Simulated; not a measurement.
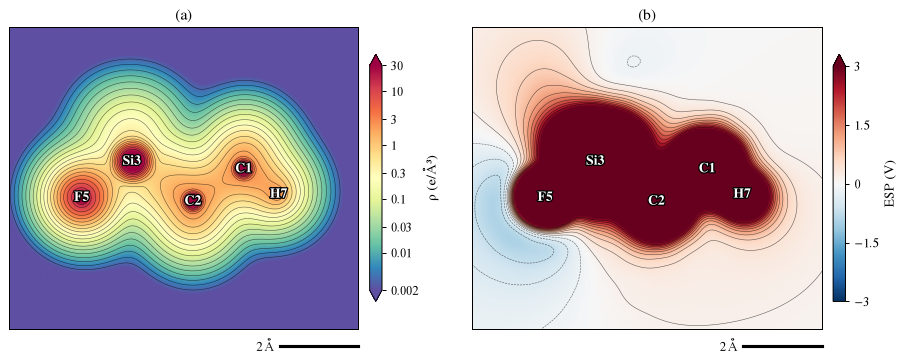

Figure. C2H6F2OSi (SMILES CC[Si](O)(F)F). (a) total electron density; (b) molecular electrostatic potential on the plane of atoms C2, C1 and H7.

Geometry: PBE0-D4/def2-TZVP.

The calculation used RKS PBE0-D4/def2-TZVPP.

```xyz
12

C    -0.2866   -0.9498    1.2690
C     0.7057   -0.5644    0.1715
Si    0.2044    0.9112   -0.8023
O    -1.2166    0.6320   -1.5325
F     1.3093    1.2903   -1.8810
F     0.0858    2.2003    0.1233
H     0.0578   -1.8281    1.8189
H    -1.2681   -1.1819    0.8510
H    -0.4183   -0.1396    1.9895
H     1.6940   -0.3597    0.5969
H     0.8456   -1.3933   -0.5305
H    -1.6360    1.3280   -2.0399
```

**Describe what can be read from this map.**

The plane passes through C, Si, F and H nuclei. C–C (1.53 Å): ρ is about 1.6 e/Å³ halfway. Si–F (1.59 Å): ρ is about 1.2 e/Å³ halfway. C–Si (1.84 Å): the density is about 1.1 e/Å³ at the midpoint. C–H (1.09 Å): ρ is about 2 e/Å³ halfway. Outside the dense part of the molecule the potential is most negative (−0.9 V) near F5.

Time and hardware: the PBE0-D4/def2-TZVPP single point behind this (12 atoms in its input) needed 3.4 s on 4 threads of Arm Neoverse V2. Command: `dft run in.yaml --threads 4 --pin off --events-out ev --progress --plain --max-ram 10444MiB`. The host was shared, and the program was a development build.
